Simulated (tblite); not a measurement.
Run report: C3H3NSi, molecular dynamics (part 1 of 2)

System: C3H3NSi.
Method: GFN2-xTB Langevin dynamics, gas phase (tblite 0.8.0).

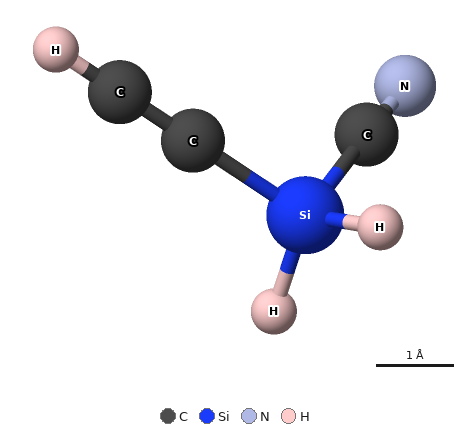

Fig. 1: The input geometry (ball-and-stick view, seen at a tilt). Bond lengths as drawn: C–C 1.20 Å, C–H 1.05 Å, C–N 1.15 Å, C–Si 1.85 to 1.87 Å and H–Si 1.46 Å.

Input:
```
{"job": {"kind": "md", "xc": "GFN2-xTB", "basis": "xTB", "temperature": 400, "steps": 2000, "every": 50}, "charge": 0, "multiplicity": 1}
C      2.221202     0.311543    -0.293378
C      1.104399    -0.060659    -0.048187
Si    -0.609533    -0.635827     0.327112
C     -1.721676     0.761296    -0.229855
N     -2.414709     1.606657    -0.571146
H      3.197459     0.640551    -0.508438
H     -0.807523    -0.800499     1.768409
H     -0.960562    -1.813648    -0.469083
```

The first line tells a small driver script what to run in tblite; the rest is the geometry in Å.

Launched with:
```bash
OMP_NUM_THREADS=1 python <driver script> task.json out
```

Output:
```
t/fs     T/K      E/eV
    0.0   312.1   -339.25870
   25.0   246.8   -339.11658
   50.0   299.0   -338.87465
   75.0   298.0   -339.02306
  100.0   214.7   -339.01194
  125.0   218.1   -338.96624
  150.0   340.6   -339.08310
  175.0   285.0   -338.98860
  200.0   283.6   -338.87526
  225.0   514.2   -339.05828
  250.0   400.0   -339.05011
  275.0   275.8   -338.97248
  300.0   369.2   -339.04275
  325.0   262.3   -339.04612
  350.0   386.3   -339.04279
  375.0   391.5   -339.08748
  400.0   518.9   -338.97954
  425.0   483.2   -338.94064
  450.0   379.4   -338.97041
  475.0   434.7   -338.94475
  500.0   321.7   -338.98660
  525.0   253.6   -338.91094
  550.0   480.4   -338.89717
  575.0   423.1   -338.85187
  600.0   602.8   -338.96253
  625.0   376.4   -338.76294
  650.0   268.5   -338.75818
  675.0   374.8   -338.85089
  700.0   549.4   -338.97735
  725.0   445.4   -338.85809
  750.0   505.2   -339.09631
  775.0   309.8   -339.05855
  800.0   297.1   -339.10697
  825.0   295.2   -339.08237
  850.0   482.3   -339.02309
  875.0   317.8   -338.98993
  900.0   388.6   -339.07973
  925.0   351.8   -339.03778
  950.0   263.6   -338.98530
  975.0   394.8   -339.02264
 1000.0   345.1   -339.04807
```

Trajectory as extended XYZ (Å, eV, eV/Å), 41 frames, from step=0 to step=40:
```
8
Properties=species:S:1:pos:R:3:forces:R:3 step=0 time_fs=0.0 energy=-339.25870 temperature=312.1
C     2.2212    0.3115   -0.2934   -0.0036  -0.0003   0.0015
C     1.1044   -0.0607   -0.0482   -0.0038  -0.0008  -0.0034
Si   -0.6095   -0.6358    0.3271   -0.0039   0.0022   0.0021
C    -1.7217    0.7613   -0.2299    0.0027  -0.0023  -0.0089
N    -2.4147    1.6067   -0.5711   -0.0002   0.0041   0.0038
H     3.1975    0.6406   -0.5084   -0.0024  -0.0020   0.0011
H    -0.8075   -0.8005    1.7684    0.0042  -0.0016   0.0041
H    -0.9606   -1.8136   -0.4691    0.0070   0.0007  -0.0003
8
Properties=species:S:1:pos:R:3:forces:R:3 step=1 time_fs=25.0 energy=-339.11658 temperature=246.8
C     2.2117    0.2706   -0.2401    0.5833   0.1792   0.1561
C     1.0884   -0.1324   -0.1136   -0.3396   0.0273   0.3474
Si   -0.6401   -0.6574    0.3171    0.4581   0.7741   0.4428
C    -1.7130    0.8009   -0.1715   -1.3512   0.8558  -0.6108
N    -2.5067    1.5647   -0.5346    1.2741  -0.9899   0.5921
H     3.2156    0.6107   -0.2873   -0.2967  -0.1151  -0.1920
H    -0.8038   -0.7553    1.8061    0.0341  -0.1849  -0.6666
H    -0.8952   -1.6782   -0.6654   -0.3621  -0.5464  -0.0690
8
Properties=species:S:1:pos:R:3:forces:R:3 step=2 time_fs=50.0 energy=-338.87465 temperature=299.0
C     2.2442    0.2375   -0.2081   -2.2714  -0.8807   0.0147
C     1.1131   -0.2009   -0.1891    0.7193   0.4272  -0.0530
Si   -0.6109   -0.6965    0.2439   -1.2993   0.0904   0.0142
C    -1.7785    0.8277    0.0131   -1.3734   1.2229  -1.3250
N    -2.5477    1.6264   -0.3713    2.1657  -2.1188   1.2874
H     3.2007    0.5767   -0.2924    1.3445   0.4589  -0.1392
H    -0.5450   -1.1064    1.6317    0.1016   0.1971   0.5373
H    -1.4632   -1.8320   -0.2843    0.6132   0.6030  -0.3365
8
Properties=species:S:1:pos:R:3:forces:R:3 step=3 time_fs=75.0 energy=-339.02306 temperature=298.0
C     2.1679    0.1688   -0.2846    1.3707   0.6123  -0.2345
C     1.0461   -0.2585   -0.3234   -0.5395   0.1159   0.5788
Si   -0.6805   -0.6848    0.2333    0.7163  -0.1596  -0.2064
C    -1.8311    0.7470    0.1006    1.1648  -1.0974  -0.0030
N    -2.5433    1.6087   -0.0507   -1.5352   1.8329  -0.2270
H     3.1770    0.5656   -0.3761   -1.0444  -0.5322   0.0216
H    -0.6861   -0.8649    1.6890    0.0489  -0.3779  -0.0720
H    -1.1586   -1.5542   -0.8338   -0.1816  -0.3939   0.1424
8
Properties=species:S:1:pos:R:3:forces:R:3 step=4 time_fs=100.0 energy=-339.01194 temperature=214.7
C     2.1602    0.1036   -0.3581   -0.0844  -0.1088  -0.5031
C     1.0065   -0.2313   -0.3484   -0.2171   0.0854   0.4737
Si   -0.6676   -0.7338    0.2047   -0.6929   0.5891   0.7197
C    -1.8404    0.7943    0.1156    2.4111  -2.8767   0.1370
N    -2.6016    1.6193    0.1902   -1.7516   2.0274   0.0395
H     3.1166    0.3263   -0.7011    0.5808   0.2151   0.1069
H    -0.7398   -1.3868    1.5431    0.1409   0.5445  -0.1371
H    -1.1715   -1.7587   -0.6452   -0.3867  -0.4760  -0.8367
8
Properties=species:S:1:pos:R:3:forces:R:3 step=5 time_fs=125.0 energy=-338.96624 temperature=218.1
C     2.1844    0.0393   -0.5256    1.8032   0.6087   0.0152
C     1.0399   -0.1637   -0.2452   -1.4020  -0.6048   0.0748
Si   -0.6945   -0.7486    0.1798    0.2468  -0.4503  -0.4930
C    -1.7952    0.7332    0.2209   -0.1066   0.1130  -0.1554
N    -2.5614    1.5781    0.2818   -0.2465   0.3998   0.0151
H     3.2244    0.3389   -0.6193   -1.0808  -0.3524  -0.0948
H    -0.6014   -0.9940    1.6496   -0.0874  -0.3831  -0.4561
H    -1.4322   -1.6568   -0.8903    0.8732   0.6691   1.0943
8
Properties=species:S:1:pos:R:3:forces:R:3 step=6 time_fs=150.0 energy=-339.08310 temperature=340.6
C     2.1422    0.0999   -0.6594   -1.9688  -0.5303   0.8221
C     1.0589   -0.1969   -0.2037    1.3422   0.5041  -0.5610
Si   -0.6426   -0.7695    0.0981   -0.2814  -0.8240   0.1584
C    -1.7837    0.6855    0.2343   -2.4383   2.6306   0.1522
N    -2.5738    1.5542    0.2652    2.3242  -2.4687  -0.0500
H     3.0686    0.3640   -0.9976    1.2122   0.3546  -0.3678
H    -0.7349   -1.7192    1.2165   -0.0140   0.3272   0.1672
H    -1.0439   -1.5243   -1.0807   -0.1761   0.0064  -0.3210
8
Properties=species:S:1:pos:R:3:forces:R:3 step=7 time_fs=175.0 energy=-338.98860 temperature=285.0
C     2.1263    0.1713   -0.7510    1.5992   0.9580  -0.4360
C     1.1302   -0.2024   -0.1977   -0.6634  -0.1541   0.0660
Si   -0.6054   -0.7991    0.0231   -0.2786   0.2106  -0.5087
C    -1.8575    0.5780    0.2052   -2.4606   3.1531  -0.0255
N    -2.6604    1.4428    0.2174    2.6230  -2.8744   0.0428
H     3.0564    0.6263   -1.1029   -1.0606  -0.6984   0.4299
H    -0.9314   -1.6106    1.1692    0.1815  -0.3666   0.3112
H    -0.9983   -1.2768   -1.3149    0.0594  -0.2284   0.1203
8
Properties=species:S:1:pos:R:3:forces:R:3 step=8 time_fs=200.0 energy=-338.87526 temperature=283.6
C     2.1508    0.2104   -0.7279   -0.7044  -0.3797   0.3219
C     1.1525   -0.2553   -0.2575   -1.4451  -0.0396  -0.2292
Si   -0.6129   -0.8497   -0.0455    1.2623  -1.4592   0.6827
C    -1.8364    0.5410    0.1722    2.4454  -2.3825  -0.4530
N    -2.7148    1.2374    0.1680   -2.5232   2.2651   0.1684
H     3.0868    0.4817   -1.0129    1.4842   0.5570  -0.4148
H    -0.4626   -1.5657    1.3089   -0.4316   0.4435  -0.7688
H    -0.8703   -1.8984   -1.1468   -0.0876   0.9954   0.6929
8
Properties=species:S:1:pos:R:3:forces:R:3 step=9 time_fs=225.0 energy=-339.05828 temperature=514.2
C     2.1653    0.2467   -0.6819    1.5527   0.8516  -0.1551
C     1.0530   -0.1489   -0.4946   -0.6529  -0.5429   0.2505
Si   -0.5461   -0.9562   -0.0621   -0.5483   1.2784   0.3238
C    -1.8131    0.4699    0.0385    2.0278  -1.8753  -0.1778
N    -2.7632    1.0323    0.2784   -1.7325   1.4194   0.2892
H     3.1282    0.7151   -0.8196   -0.8104  -0.4555   0.0120
H    -0.6760   -1.5524    1.2606    0.2650  -0.0886   0.1515
H    -1.1408   -1.7609   -1.0767   -0.1015  -0.5871  -0.6940
8
Properties=species:S:1:pos:R:3:forces:R:3 step=10 time_fs=250.0 energy=-339.05011 temperature=400.0
C     2.1313    0.2745   -0.6131   -0.2074  -0.2128  -0.3321
C     0.9822   -0.0771   -0.5892    0.3946   0.0716   0.1368
Si   -0.5116   -0.9995   -0.1006    0.5502  -1.1352   0.0409
C    -1.8337    0.2449    0.0954   -0.6072   0.0232   0.4182
N    -2.7643    0.8161    0.4337   -0.3064   0.4763  -0.0832
H     3.1077    0.5175   -0.8656    0.5830   0.4118   0.0182
H    -0.1723   -1.6730    1.1916   -0.3271   0.2386  -0.3602
H    -0.8643   -1.9441   -1.1779   -0.0797   0.1264   0.1614
8
Properties=species:S:1:pos:R:3:forces:R:3 step=11 time_fs=275.0 energy=-338.97248 temperature=275.8
C     2.2294    0.2729   -0.6202   -1.2215   0.3823   0.0846
C     1.0511   -0.0374   -0.6513    0.4844  -0.5858   0.5526
Si   -0.4590   -1.0661   -0.1505    0.0841   0.0537   0.2257
C    -1.9548    0.0221    0.2430   -1.5836   2.0985   0.3309
N    -2.7955    0.7985    0.4921    2.0669  -2.1104  -0.6187
H     3.1227    0.8479   -0.5807   -0.1528  -0.3862  -0.2323
H    -0.2251   -1.6718    1.2007    0.0943   0.1638  -0.4766
H    -0.9245   -2.0849   -1.1267    0.2281   0.3840   0.1338
8
Properties=species:S:1:pos:R:3:forces:R:3 step=12 time_fs=300.0 energy=-339.04275 temperature=369.2
C     2.1758    0.3336   -0.6179   -0.2194  -0.6797  -0.2224
C     1.0666   -0.1389   -0.5216    0.5138   0.4037  -0.1009
Si   -0.4701   -1.0996   -0.1560    0.6944   0.5044   0.6686
C    -1.9591   -0.0499    0.1730   -1.8714   1.6297   0.6043
N    -2.8493    0.6349    0.4789    1.6336  -1.3333  -0.6495
H     3.1999    0.5184   -0.8168   -0.3006   0.3618   0.1361
H    -0.1129   -1.6055    1.1655   -0.1719  -0.3247   0.1799
H    -0.6926   -2.0151   -1.2195   -0.2786  -0.5618  -0.6162
8
Properties=species:S:1:pos:R:3:forces:R:3 step=13 time_fs=325.0 energy=-339.04612 temperature=262.3
C     2.1721    0.3103   -0.7034   -0.2013   0.4668   0.2468
C     1.0887   -0.1365   -0.4224   -0.5375  -0.5856   0.0814
Si   -0.4839   -1.1440   -0.1649    0.6536   0.1296  -1.0956
C    -1.9259    0.0211    0.0470    3.1926  -2.0410  -0.8748
N    -2.8202    0.5520    0.4562   -3.2233   2.0932   1.1437
H     3.0211    0.9293   -0.8344   -0.0459  -0.3205  -0.0892
H    -0.4985   -2.0732    0.9443    0.1100  -0.0043   0.4195
H    -0.7440   -1.9339   -1.3985    0.0518   0.2618   0.1682
8
Properties=species:S:1:pos:R:3:forces:R:3 step=14 time_fs=350.0 energy=-339.04279 temperature=386.3
C     1.9766    0.4201   -0.7246   -0.5686  -0.5087   0.1724
C     1.0123   -0.2246   -0.3900    1.6956   1.0848  -0.5024
Si   -0.4600   -1.2256   -0.2299   -2.0952  -0.6766   0.5071
C    -1.8673    0.0495    0.0549    1.9576  -1.8203  -0.4910
N    -2.7654    0.7151    0.2250   -1.4577   1.2132   0.2973
H     2.8374    0.9331   -1.0060    0.3578   0.3237   0.0017
H    -0.4238   -1.9459    1.1123   -0.0344   0.1602  -0.9073
H    -0.7561   -1.8906   -1.5693    0.1451   0.2238   0.9222
8
Properties=species:S:1:pos:R:3:forces:R:3 step=15 time_fs=375.0 energy=-339.08748 temperature=391.5
C     1.8566    0.5461   -0.7956    0.0510   0.4413   0.1888
C     1.0246   -0.2544   -0.4487   -0.9287  -0.3335  -0.1861
Si   -0.5521   -1.3043   -0.2615    1.0051   0.1630   0.4147
C    -1.8888   -0.0286    0.0556   -0.6437   1.3467  -0.5732
N    -2.5943    0.8880   -0.0222    0.8203  -1.3619   0.3712
H     2.5548    1.3377   -0.9712   -0.2216  -0.6256   0.0485
H    -0.4540   -2.2362    0.8853   -0.0241   0.2822  -0.1494
H    -0.8521   -2.0381   -1.4871   -0.0582   0.0879  -0.1144
8
Properties=species:S:1:pos:R:3:forces:R:3 step=16 time_fs=400.0 energy=-338.97954 temperature=518.9
C     1.7021    0.5763   -0.8650    1.3651  -0.1697  -0.4793
C     0.8818   -0.2625   -0.6120   -0.0454   0.0860   0.0103
Si   -0.5396   -1.3738   -0.3228   -0.6204   0.9805  -0.8293
C    -1.8722   -0.0503   -0.2351    0.0559   0.4187   0.1154
N    -2.4677    0.9333   -0.2266    0.0244  -0.5588   0.0230
H     2.6550    0.9497   -1.1755   -0.6622   0.3524   0.2902
H    -0.3116   -2.1569    0.8114    0.0522  -0.7709   1.3680
H    -0.7869   -2.1547   -1.5033   -0.1696  -0.3381  -0.4981
8
Properties=species:S:1:pos:R:3:forces:R:3 step=17 time_fs=425.0 energy=-338.94064 temperature=483.2
C     1.7247    0.5016   -1.0023   -1.6186  -0.5006   0.8192
C     0.7974   -0.2315   -0.6958    0.8736  -0.1483  -0.5132
Si   -0.6287   -1.4628   -0.4511    0.3348   1.0853  -0.5124
C    -1.7901    0.0190   -0.4441   -1.3657   1.6197   0.1322
N    -2.4286    0.9922   -0.4290    1.1527  -1.8627  -0.0459
H     2.2958    1.3875   -1.0413    0.2830  -0.2613  -0.2319
H    -0.6254   -2.0237    0.9070    0.0335  -0.1168  -0.2781
H    -1.0169   -2.2582   -1.6625    0.3067   0.1847   0.6302
8
Properties=species:S:1:pos:R:3:forces:R:3 step=18 time_fs=450.0 energy=-338.97041 temperature=379.4
C     1.6038    0.4731   -0.9436    0.1958  -0.6670  -0.3937
C     0.8392   -0.4599   -0.8986    0.3749   0.6335   0.0798
Si   -0.7119   -1.3822   -0.6303    0.4935  -0.7675   1.3737
C    -1.8100    0.0980   -0.5809   -0.4546  -0.0848   0.1274
N    -2.4846    1.0161   -0.4935   -0.1773   0.3017  -0.0339
H     2.4628    1.0149   -1.1959    0.1439   0.4253   0.1708
H    -0.6343   -2.2079    0.6319   -0.1845   0.6401  -0.2871
H    -0.9177   -2.3695   -1.6220   -0.3917  -0.4812  -1.0370
8
Properties=species:S:1:pos:R:3:forces:R:3 step=19 time_fs=475.0 energy=-338.94475 temperature=434.7
C     1.6057    0.4121   -1.0337    1.6673   2.2099   0.8343
C     0.7849   -0.4521   -1.0710   -1.0136  -1.0388   0.1597
Si   -0.7630   -1.4304   -0.7673   -0.5474   1.2513  -1.1297
C    -1.9237    0.0755   -0.6327   -0.0726  -0.1262   0.2623
N    -2.6592    0.9450   -0.4841    0.2755  -0.2583  -0.1273
H     2.2789    1.2526   -0.7961   -0.7139  -1.3046  -0.7425
H    -0.8314   -2.0366    0.5262    0.0965  -0.4869   0.4407
H    -1.3342   -2.0244   -1.9959    0.3081  -0.2463   0.3025
8
Properties=species:S:1:pos:R:3:forces:R:3 step=20 time_fs=500.0 energy=-338.98660 temperature=321.7
C     1.5964    0.3600   -1.1045   -1.7584  -1.3912  -0.3113
C     0.6312   -0.3697   -1.1677    0.5606   0.5117   0.1837
Si   -0.8549   -1.4139   -0.8313    0.2048  -0.6521  -1.1466
C    -2.0891   -0.0440   -0.5832    0.4235  -0.6773   0.0427
N    -2.7116    0.8956   -0.4217   -0.6141   0.6509   0.1019
H     2.4209    0.8869   -1.3776    1.3187   0.9655  -0.0688
H    -0.4181   -2.2548    0.2531   -0.2159  -0.1763   0.6288
H    -1.2392   -2.3558   -1.9730    0.0807   0.7689   0.5695
8
Properties=species:S:1:pos:R:3:forces:R:3 step=21 time_fs=525.0 energy=-338.91094 temperature=253.6
C     1.5931    0.3162   -1.2445    0.2802   0.1886   1.0927
C     0.5554   -0.3074   -1.1506    0.7893  -0.1969   0.0251
Si   -0.9014   -1.4613   -0.9223    0.0607   1.3176   1.7264
C    -2.1141   -0.0742   -0.5223   -0.8469   1.3681   0.1201
N    -2.7669    0.8666   -0.3392    0.8538  -1.4382  -0.1975
H     2.4897    0.8995   -0.9897   -1.1887  -0.6653  -0.8151
H    -1.0357   -2.3004    0.3222    0.3933   0.2257  -0.6441
H    -1.3344   -1.9940   -2.1385   -0.3417  -0.7995  -1.3077
```

Time and hardware: the tblite run behind this (8 atoms in its input) took 18 s of wall time on one thread of Intel Xeon at 2.5 GHz, with a peak memory of 0.18 GiB. The host was shared with other jobs, which can slow a run.
